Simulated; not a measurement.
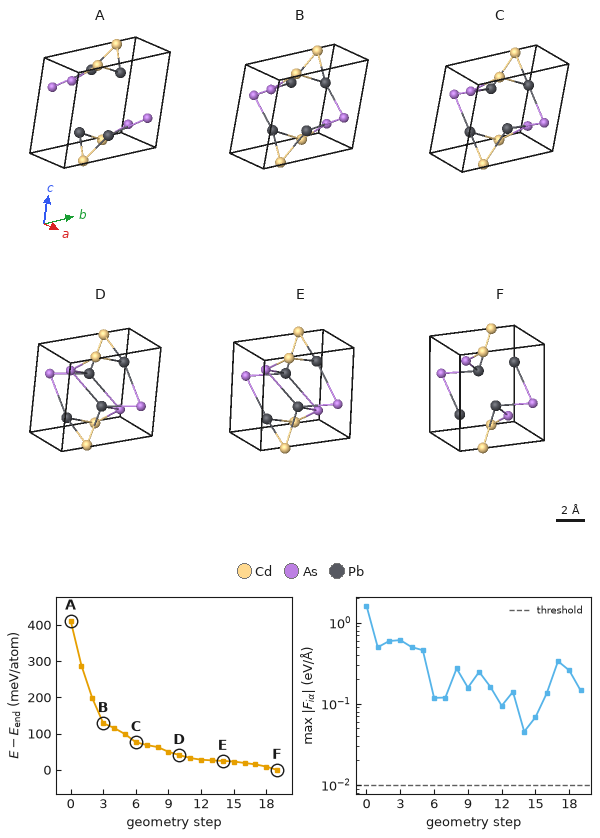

Frames of a relaxation of solid CdAs$_{2}$Pb$_{2}$ (built on the NbSe2Cl2-2 type type), marked on the history of the run. A ball-and-stick model of the cell of the calculation, seen slightly off an axis.

The calculation used an electronic-structure code, DFT, PBEsol, plane waves, PAW. (plane-wave cutoff 420 eV; k-point mesh 4 × 4 × 4; occupations fermi dirac; smearing width 0.03 eV; no spin polarisation; cell and atoms relaxed; force threshold 0.01 eV/Å; at most 120 steps)

**What happens along the run?**

The run was cut off at its time limit before the relaxation converged, so the last structure is only a point on the way. Over 19 geometry steps the energy falls by 412 meV per atom. Largest force component: 1.6 eV/Å at the start, 0.15 eV/Å at the end. Pressure: 4.81 GPa at the start and −0.03 GPa at the end. The largest moves relative to the cell, 1.26 Å, are those of Pb atoms. Largest moves by element: Pb 1.26 Å, Cd 0.87 Å, As 0.76 Å. The volume changes by −14.1 %, with a 6.723 → 5.934 Å (−11.7 %), b 6.907 → 6.210 Å (−10.1 %), c 8.003 → 7.759 Å (−3.1 %), α 66.4° → 80.4°, β 69.3° → 79.1°, γ 60.9° → 63.7°. Some distances before and after: Cd–Pb 4.978 → 3.312 Å, Cd–Cd 4.453 → 2.797 Å, As–As 4.324 → 2.791 Å, As–Pb 3.980 → 2.983 Å. New bonds form: Cd–Cd (4.45 → 2.80 Å). Bonds break: Cd–Pb (2.75 → 3.70 Å), Cd–Pb (2.77 → 3.76 Å). Bond angles that change, for instance: Pb–Cd–Pb 72.1° → 129.2°, As–Cd–Pb 159.1° → 111.9°, As–Cd–Pb 80.5° → 116.7°. The space group stays P-1 (No. 2). From step 0 to 3: Pb atoms move most (0.53 Å), volume −13.1 %, energy −283 meV per atom. From step 3 to 6: Pb atoms move most (0.36 Å), volume +0.2 %, energy −52.5 meV per atom. From step 6 to 10: Cd atoms move most (0.54 Å), energy −35.6 meV per atom. From step 10 to 14: Cd and As atoms move most (0.25 Å), volume −0.9 %, energy −16.1 meV per atom. From step 14 to 19: As and Pb atoms move most (0.48 Å), volume −0.4 %, energy −24.8 meV per atom.

Run time: the PBEsol relaxation behind this (10 atoms in its input) was stopped at its time limit after 5.7 min of wall time on 4 threads of Arm Neoverse V1, with a peak memory of 1.3 GiB. The command was `dft run input.yaml --threads 4 --pin off --max-ram 4608MiB --backend cpu --events-out ev --progress --plain --runs-dir out`. The host was shared, and the program was a development build.
